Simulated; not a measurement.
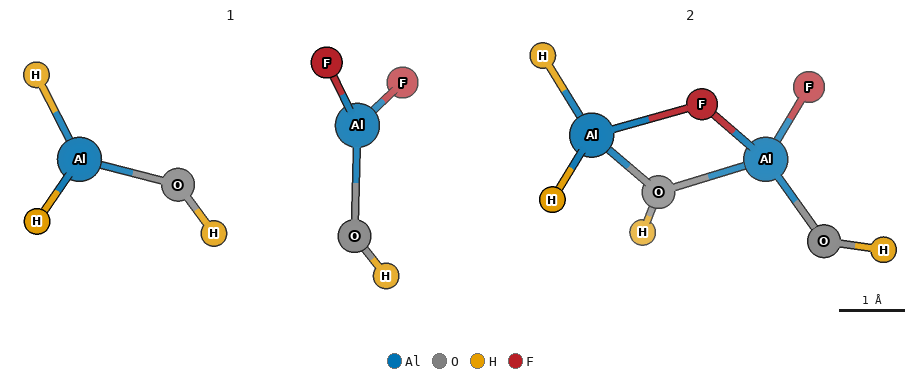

Two geometries of Al₂H₄O₂F₂, drawn at one scale. One is the start of a relaxation, the other its converged end. Style: ball-and-stick. Shown face on.

Theory: RHF/def2-SVP. Set-up: no spin polarisation; force threshold 0.03 eV/Å; at most 50 steps.

### Which geometry has the lower energy?

Structure 2 is the relaxed one. The run was meant to prepare an end point of a later path (reaction) calculation, from a guessed geometry; whether the relaxed structure still is that end point isn't judged here. The energy falls by 222.0 kJ/mol in 20 accepted moves (21 points after the start). Largest force component: 1.6 eV/Å at the start, 0.0062 eV/Å at the end. The line search rejected the trial step at point 14 of the run, counted from 0. The largest move after the best rigid fit is that of an F atom, 1.48 Å. By element the largest moves are F 1.48 Å, H 1.34 Å, Al 0.98 Å, O 0.49 Å. Among the contacts that change: Al–F 4.235 → 1.845 Å, Al–Al 4.359 → 2.831 Å, Al–O 2.959 → 1.823 Å, Al–O 1.707 → 1.874 Å. New bonds form, among them: Al–F (4.24 → 1.84 Å), Al–O (2.96 → 1.82 Å). Bond angles that change, for instance: F–Al–F 119.1° → 108.6°, Al–O–H 124.7° → 132.8°, O–Al–H 119.1° → 111.7°. The run took 34 s on 2 threads of Arm Neoverse V1, on a shared host, peak memory 0.23 GiB.

Limits of the set-up: the start holds two separate molecules, 2.2 Å apart at their closest, whose relative position is a soft coordinate and is computed without a dispersion correction; Hartree-Fock leaves out electron correlation.
